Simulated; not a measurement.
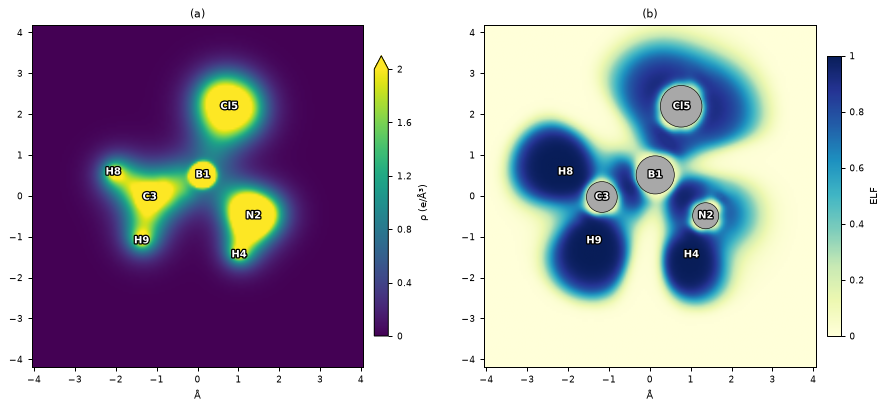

CH₅BClN. (a) total electron density; (b) ELF on the plane of atoms N2, B1 and Cl5. Grey discs cover the atomic cores in the ELF map.

The product side of a reaction path; geometry: PBE0-D4/def2-TZVP.

These are results of RKS PBE0-D4/def2-TZVPP, not measurements.

```
atom    x (Å)    y (Å)    z (Å)
   B  -0.2369   0.3457  -0.4085
   N   0.6737   0.3248   0.8923
   C  -0.7529  -0.8793  -0.8900
   H   0.7591  -0.6355   1.2150
  Cl  -0.3828   2.0452  -0.9691
   H   1.6030   0.6953   0.7023
   H   0.2720   0.8911   1.6373
   H  -1.3810  -0.9518  -1.7701
   H  -0.5541  -1.8354  -0.4094
```

Interpret the plot.

Answer.
- Atoms in the plane: B, N, C, H and Cl.
- C–B (1.41 Å): ρ at the midpoint is about 1.8 e/Å³; the ELF peaks at about 0.95 between the atoms: localised, covalent bonding.
- B–N (1.59 Å): ρ at the midpoint is about 1.3 e/Å³; the ELF peaks at about 0.95 between the atoms (a polar covalent bond).
- B–Cl (1.80 Å): the density is about 1.3 e/Å³ at the midpoint; the ELF peaks at about 0.90 between the atoms, as expected for a polar covalent bond.
- N–H (1.02 Å): the density is about 3 e/Å³ at the midpoint; the ELF climbs to about 1 towards the hydrogen, as it does in any bond to H; a covalent bond by its length.
- C–H (1.08 Å): the density is about 2 e/Å³ at the midpoint; the ELF climbs to about 1 towards the hydrogen: an ordinary covalent bond to hydrogen.
- The ELF also peaks beside Cl5, away from the bonds: lone-pair regions.

The PBE0-D4/def2-TZVPP run behind this (9 atoms in its input) needed 1.6 s on 4 threads of Arm Neoverse V1. Launch command: `dft run in.yaml --threads 4 --pin off --events-out ev --progress --plain --max-ram 9574MiB`. The host was shared, so the time is rough. The program was a development build.
